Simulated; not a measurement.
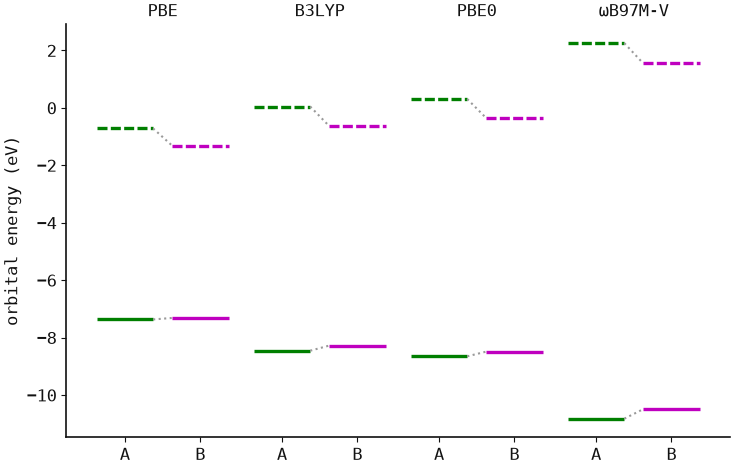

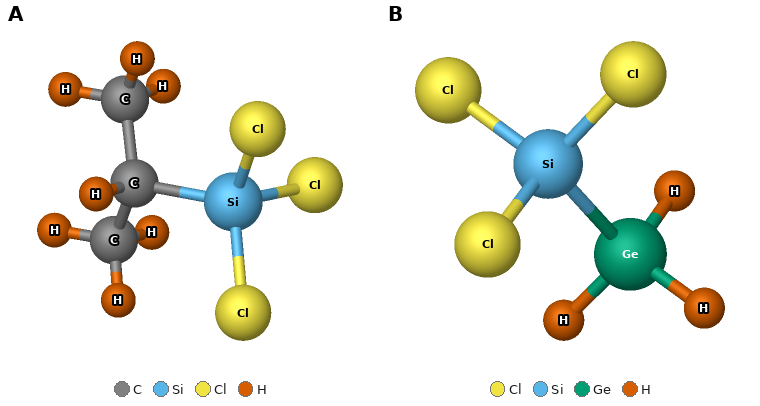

One change: A, C₃H₇Cl₃Si (SMILES CC(C)[Si](Cl)(Cl)Cl), becomes B, GeSiH₃Cl₃ (SMILES Cl[Si](Cl)(Cl)[GeH3]). C₃H₇ on Si is replaced by GeH₃. HOMO (solid) and LUMO (dashed) computed in def2-TZVPP at PBE0-D4/def2-TZVP geometries, both minima by their frequencies, gas phase. Empty levels above zero depend strongly on the basis.

What does the change do to HOMO and LUMO?

Answer. PBE: the HOMO rises by 0.05 eV, the LUMO falls by 0.59 eV, and the separation goes from 6.65 to 6.01 eV. B3LYP: the HOMO rises by 0.18 eV, the LUMO falls by 0.67 eV, and the separation goes from 8.50 to 7.65 eV. PBE0: the HOMO rises by 0.16 eV, the LUMO falls by 0.66 eV, and the separation goes from 8.96 to 8.14 eV. ωB97M-V: the HOMO rises by 0.33 eV, the LUMO falls by 0.70 eV, and the separation goes from 13.08 to 12.04 eV.

Do the functionals agree on the effect?

Answer. They agree on the direction for both levels; the HOMO shift lies between 0.05 and 0.33 eV and the LUMO shift between −0.70 and −0.59 eV, while the separations themselves differ by up to 6.4 eV between functionals.
